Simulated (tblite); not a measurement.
## Geometry relaxation of C5H3F3O

C5H3F3O, SMILES Fc1ccc(C(F)F)o1, computed with GFN2-xTB geometry optimisation, gas phase (tblite 0.8.0).

It belongs to a series of runs on one base structure; here: H on C replaced by CHF2.

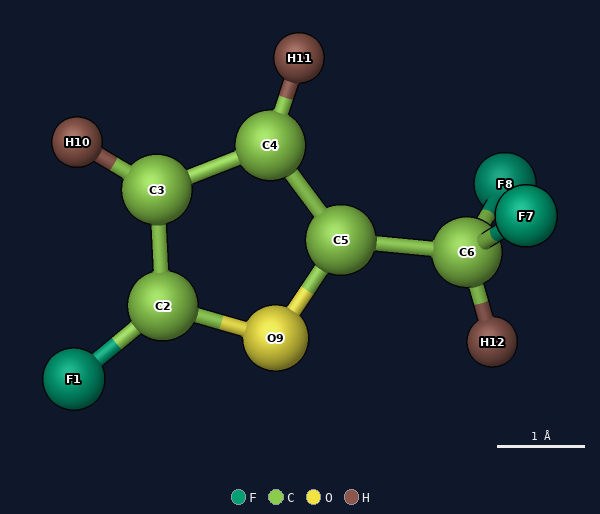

Fig. 1: The structure as given in the input (ball-and-stick view, seen at a tilt; atoms are numbered from 1 in the order of the input).

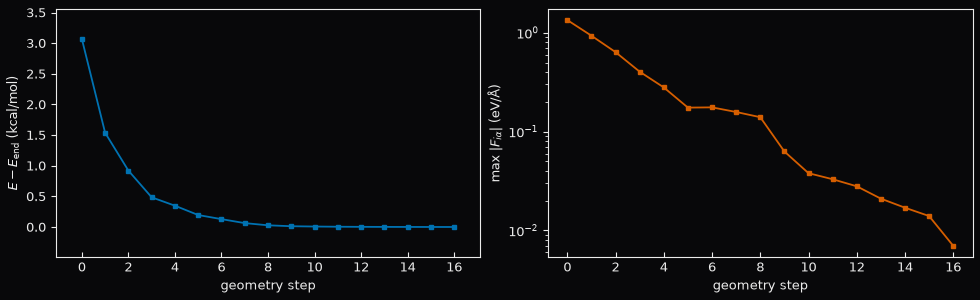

Fig. 2: Progress of the relaxation, step by step (steps are counted from 0).

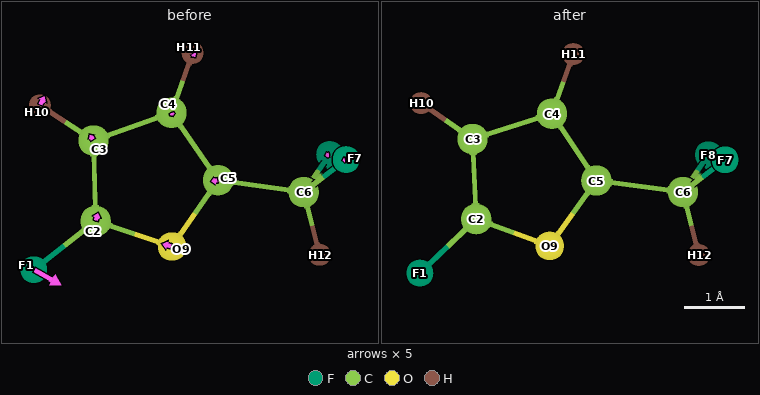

Fig. 3: Before (left) and after (right) the relaxation, at one scale (ball-and-stick view, seen at a tilt). The pink arrows give the displacements, magnified 5 times. After 16 geometry steps the energy has fallen by 3.07 kcal/mol. The largest force component goes from 1.3 to 0.007 eV/Å. The largest move after the best rigid fit is that of F1, 0.12 Å. By element the largest moves are F 0.12 Å, H 0.04 Å, O 0.04 Å, C 0.04 Å. Distances before and after: C2–O9 1.372 → 1.334 Å, C4–C5 1.391 → 1.364 Å, C3–H10 1.092 → 1.069 Å, C5–C6 1.477 → 1.491 Å. Among the angles that change: F1–C2–O9 123.8° → 116.5°, F1–C2–C3 126.1° → 130.7°, C2–C3–C4 107.4° → 104.5°. (Atoms are counted from 1 in the order of the input.)

The input that produced these results follows, with the program's output.

**Input**
```
{"job": {"kind": "relax", "xc": "GFN2-xTB", "basis": "xTB"}, "charge": 0, "multiplicity": 1}
F     -2.795400    -1.452100    -0.035700
C     -1.697200    -0.696100    -0.045700
C     -1.659200     0.665700    -0.143400
C     -0.304800     1.053000    -0.112200
C      0.418700    -0.125300     0.038600
C      1.864800    -0.410400     0.130300
F      2.417200     0.236400     1.197200
F      2.538900     0.057300    -0.958100
O     -0.425500    -1.197000     0.073800
H     -2.536900     1.308300    -0.241500
H      0.107600     2.041400    -0.164600
H      2.073000    -1.481800     0.235100
```

The first line tells a small driver script what to run in tblite; the rest is the geometry in Å.

Run as:
```bash
OMP_NUM_THREADS=1 python <driver script> task.json out
```

**Log**
```
step      E/eV     max force
  0    -829.37168    1.502
  1    -829.43811    0.938
  2    -829.46489    0.661
  3    -829.48380    0.405
  4    -829.48973    0.283
  5    -829.49634    0.184
  6    -829.49924    0.181
  7    -829.50206    0.179
  8    -829.50361    0.147
  9    -829.50426    0.065
 10    -829.50448    0.050
 11    -829.50462    0.041
 12    -829.50470    0.028
 13    -829.50474    0.024
 14    -829.50477    0.021
 15    -829.50479    0.015
 16    -829.50480    0.007
```

**Trajectory as extended XYZ (Å, eV, eV/Å), 9 of the 17 frames kept, from step=0 to step=16**
```
12
Properties=species:S:1:pos:R:3:forces:R:3 step=0 energy=-829.37168
F    -2.7954   -1.4521   -0.0357    0.9400  -0.1230   0.0480
C    -1.6972   -0.6961   -0.0457    0.8970   0.5260   0.1160
C    -1.6592    0.6657   -0.1434   -0.8340   0.3110  -0.1610
C    -0.3048    1.0530   -0.1122    0.7250  -1.0990   0.2610
C     0.4187   -0.1253    0.0386   -1.3450   0.6070  -0.2810
C     1.8648   -0.4104    0.1303    0.4370   0.3270   0.0780
F     2.4172    0.2364    1.1972   -0.0130  -0.0970  -0.1210
F     2.5389    0.0573   -0.9581   -0.0940  -0.0880   0.1340
O    -0.4255   -1.1970    0.0738   -1.2480   0.1760  -0.1010
H    -2.5369    1.3083   -0.2415    0.5980  -0.3570   0.0480
H     0.1076    2.0414   -0.1646   -0.0730  -0.0910  -0.0070
H     2.0730   -1.4818    0.2351    0.0110  -0.0910  -0.0130
12
Properties=species:S:1:pos:R:3:forces:R:3 step=2 energy=-829.46489
F    -2.7652   -1.4554   -0.0342    0.6370  -0.1700   0.0410
C    -1.6835   -0.6795   -0.0431   -0.2580   0.1710   0.0320
C    -1.6711    0.6706   -0.1470    0.2510   0.3220  -0.0490
C    -0.2975    1.0400   -0.1071   -0.2160  -0.0540   0.0490
C     0.3980   -0.1241    0.0330    0.0590  -0.2210  -0.0450
C     1.8693   -0.4029    0.1321   -0.2440  -0.1180   0.0110
F     2.4171    0.2345    1.1948    0.0020   0.0300   0.0210
F     2.5366    0.0553   -0.9552   -0.0380   0.0120  -0.0030
O    -0.4549   -1.1931    0.0713   -0.0930  -0.0240  -0.0190
H    -2.5251    1.3024   -0.2408   -0.0420   0.1210  -0.0260
H     0.1048    2.0346   -0.1645   -0.0260  -0.1610   0.0080
H     2.0728   -1.4830    0.2346   -0.0310   0.0920  -0.0180
12
Properties=species:S:1:pos:R:3:forces:R:3 step=4 energy=-829.48973
F    -2.7282   -1.4690   -0.0315    0.0330  -0.2800   0.0250
C    -1.6862   -0.6619   -0.0408   -0.0050  -0.1100   0.0120
C    -1.6675    0.6846   -0.1503   -0.0600   0.1690   0.0030
C    -0.3004    1.0359   -0.1033    0.1410  -0.1000   0.0020
C     0.3932   -0.1348    0.0292   -0.0050   0.0760   0.0080
C     1.8599   -0.4049    0.1330   -0.0160  -0.0470  -0.0090
F     2.4161    0.2348    1.1943   -0.0980  -0.0040  -0.0260
F     2.5330    0.0549   -0.9538   -0.0930   0.0020   0.0170
O    -0.4688   -1.1922    0.0695    0.1390   0.0460  -0.0050
H    -2.5238    1.3081   -0.2420   -0.1030   0.2410  -0.0380
H     0.1028    2.0236   -0.1640    0.0920   0.0300   0.0070
H     2.0711   -1.4798    0.2337   -0.0240  -0.0230   0.0050
12
Properties=species:S:1:pos:R:3:forces:R:3 step=6 energy=-829.49924
F    -2.7098   -1.4937   -0.0287    0.0650  -0.0430   0.0110
C    -1.6867   -0.6561   -0.0394   -0.0400  -0.1760  -0.0080
C    -1.6696    0.6948   -0.1509   -0.1110  -0.0540   0.0250
C    -0.2955    1.0330   -0.1021   -0.0810   0.0970  -0.0340
C     0.3928   -0.1370    0.0284    0.0090   0.0720   0.0190
C     1.8550   -0.4083    0.1329    0.0640   0.0130  -0.0010
F     2.4091    0.2347    1.1926   -0.0700  -0.0020   0.0170
F     2.5253    0.0549   -0.9525   -0.0430   0.0040  -0.0390
O    -0.4675   -1.1889    0.0684   -0.0280   0.0470  -0.0010
H    -2.5289    1.3267   -0.2450    0.1290   0.0660  -0.0060
H     0.1083    2.0198   -0.1632    0.1170   0.0540   0.0070
H     2.0687   -1.4806    0.2337   -0.0140  -0.0790   0.0100
12
Properties=species:S:1:pos:R:3:forces:R:3 step=8 energy=-829.50361
F    -2.6991   -1.5111   -0.0266    0.0240   0.0060   0.0040
C    -1.6882   -0.6595   -0.0396   -0.0060  -0.0270  -0.0070
C    -1.6750    0.6940   -0.1493   -0.0110  -0.0230   0.0000
C    -0.2984    1.0362   -0.1036   -0.0590   0.0890  -0.0070
C     0.3922   -0.1325    0.0291   -0.0260   0.0050  -0.0040
C     1.8551   -0.4102    0.1326   -0.0560   0.0210  -0.0080
F     2.4015    0.2347    1.1932    0.0050  -0.0020   0.0300
F     2.5189    0.0553   -0.9547    0.0120  -0.0080  -0.0290
O    -0.4662   -1.1851    0.0679   -0.0100   0.0110   0.0070
H    -2.5246    1.3414   -0.2471    0.1400  -0.0430   0.0100
H     0.1185    2.0215   -0.1623    0.0050  -0.0340   0.0050
H     2.0665   -1.4854    0.2342   -0.0180   0.0040  -0.0030
12
Properties=species:S:1:pos:R:3:forces:R:3 step=10 energy=-829.50448
F    -2.6970   -1.5141   -0.0260   -0.0080  -0.0100   0.0020
C    -1.6884   -0.6611   -0.0400    0.0080  -0.0040   0.0000
C    -1.6755    0.6921   -0.1489    0.0210   0.0010  -0.0060
C    -0.3012    1.0387   -0.1040    0.0210  -0.0110   0.0080
C     0.3905   -0.1302    0.0290   -0.0020   0.0020  -0.0040
C     1.8533   -0.4096    0.1322   -0.0270   0.0150  -0.0030
F     2.4001    0.2345    1.1944   -0.0020  -0.0110  -0.0040
F     2.5182    0.0549   -0.9560   -0.0030  -0.0130   0.0070
O    -0.4662   -1.1839    0.0682    0.0180  -0.0030   0.0050
H    -2.5184    1.3427   -0.2471    0.0240   0.0030   0.0010
H     0.1207    2.0212   -0.1619   -0.0170  -0.0070   0.0010
H     2.0651   -1.4857    0.2342   -0.0320   0.0380  -0.0080
12
Properties=species:S:1:pos:R:3:forces:R:3 step=12 energy=-829.50470
F    -2.6965   -1.5152   -0.0257    0.0030   0.0020   0.0010
C    -1.6880   -0.6618   -0.0401    0.0060  -0.0090   0.0020
C    -1.6744    0.6914   -0.1491    0.0000  -0.0020  -0.0030
C    -0.3010    1.0388   -0.1037    0.0130  -0.0140   0.0020
C     0.3901   -0.1297    0.0288    0.0100  -0.0060   0.0020
C     1.8514   -0.4084    0.1320    0.0150   0.0050   0.0010
F     2.3997    0.2338    1.1945   -0.0040   0.0010  -0.0020
F     2.5178    0.0540   -0.9560   -0.0030   0.0010   0.0000
O    -0.4654   -1.1839    0.0685    0.0040  -0.0100   0.0000
H    -2.5154    1.3432   -0.2470   -0.0070   0.0140  -0.0030
H     0.1203    2.0208   -0.1618   -0.0080   0.0140   0.0010
H     2.0627   -1.4838    0.2337   -0.0280   0.0040  -0.0030
12
Properties=species:S:1:pos:R:3:forces:R:3 step=14 energy=-829.50477
F    -2.6961   -1.5158   -0.0255    0.0060   0.0040   0.0010
C    -1.6876   -0.6624   -0.0400    0.0030   0.0010   0.0010
C    -1.6739    0.6911   -0.1493   -0.0030  -0.0010   0.0000
C    -0.3004    1.0385   -0.1035   -0.0060   0.0030  -0.0030
C     0.3904   -0.1299    0.0288    0.0020  -0.0020   0.0030
C     1.8513   -0.4078    0.1320    0.0080  -0.0020   0.0000
F     2.3993    0.2337    1.1945    0.0040   0.0070   0.0040
F     2.5175    0.0538   -0.9562    0.0040   0.0070  -0.0050
O    -0.4648   -1.1844    0.0687    0.0000  -0.0020  -0.0010
H    -2.5144    1.3442   -0.2472    0.0010   0.0000  -0.0020
H     0.1197    2.0213   -0.1616   -0.0070   0.0020   0.0010
H     2.0602   -1.4830    0.2333   -0.0130  -0.0170   0.0000
12
Properties=species:S:1:pos:R:3:forces:R:3 step=16 energy=-829.50480
F    -2.6958   -1.5158   -0.0254    0.0020  -0.0010   0.0010
C    -1.6872   -0.6625   -0.0400    0.0000   0.0030  -0.0010
C    -1.6739    0.6909   -0.1494    0.0000   0.0010   0.0010
C    -0.3004    1.0383   -0.1035   -0.0040   0.0040  -0.0010
C     0.3907   -0.1300    0.0290    0.0000   0.0050   0.0000
C     1.8517   -0.4077    0.1320   -0.0030  -0.0030   0.0000
F     2.3995    0.2340    1.1947    0.0050   0.0000  -0.0030
F     2.5176    0.0541   -0.9564    0.0030   0.0010   0.0030
O    -0.4645   -1.1846    0.0687    0.0020   0.0060   0.0000
H    -2.5141    1.3445   -0.2473    0.0020  -0.0050  -0.0010
H     0.1190    2.0216   -0.1615   -0.0050  -0.0030   0.0010
H     2.0585   -1.4835    0.2332   -0.0020  -0.0070   0.0000
```

**Summary**

```json
{"quantity": "outcome", "value": "converged"}
{"quantity": "total energy", "value": "−829.5048 eV"}
{"quantity": "hardware", "value": "1 CPU thread, shared host"}
{"quantity": "peak memory", "value": "0.18 GiB"}
```

The GFN2-xTB geometry optimisation behind this (12 atoms in its input) took 0.11 s of wall time on one thread of Intel Xeon at 2.7 GHz. The machine was shared with other jobs, which can slow a run.
